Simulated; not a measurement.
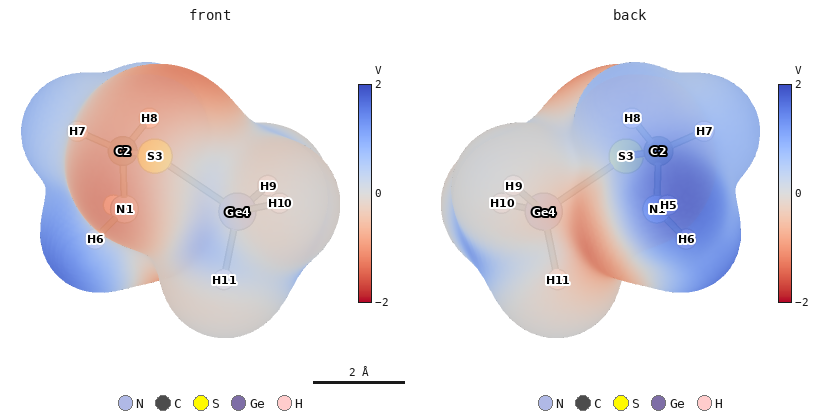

Figure 1: CH7GeNS. The molecular electrostatic potential painted on the density surface at 0.002 e/bohr³, seen from the front and from behind; red is negative and blue positive.

Level of theory: RKS B3LYP-D4/def2-SVP.

```yaml
atoms:
  - { symbol: N, position_ang: [-0.9570, 0.9653, -0.3816] }
  - { symbol: C, position_ang: [0.4726, 1.1688, -0.4600] }
  - { symbol: S, position_ang: [1.3536, 0.2336, 0.8608] }
  - { symbol: Ge, position_ang: [0.2335, -1.7095, 0.6536] }
  - { symbol: H, position_ang: [-1.4338, 1.3451, -1.2000] }
  - { symbol: H, position_ang: [-1.3476, 1.4087, 0.4502] }
  - { symbol: H, position_ang: [0.8232, 2.2126, -0.3334] }
  - { symbol: H, position_ang: [0.8272, 0.8202, -1.4431] }
  - { symbol: H, position_ang: [0.1094, -2.0793, -0.8378] }
  - { symbol: H, position_ang: [1.1334, -2.7330, 1.3806] }
  - { symbol: H, position_ang: [-1.1489, -1.6895, 1.3314] }
```

Which sites attract a positive test charge, and which a negative one?

Answer. A positive charge is drawn to the negative regions and a negative charge to the positive ones. The most negative region (about −1.1 V) lies over N1, the most positive (about +1.7 V) over H5. N1 is a likely acceptor of a hydrogen bond.

Run time: the B3LYP-D4/def2-SVP relaxation behind this (11 atoms in its input) took 41 s of wall time on 2 threads of Intel Xeon Platinum 8259CL (Skylake/Cascade Lake), with a peak memory of 0.29 GiB. The command was `dft run input.yaml --threads 2 --pin off --max-ram 3072MiB --backend cpu --events-out ev --progress --plain --runs-dir out`. The host was shared, so the time is rough. The program was a development build.
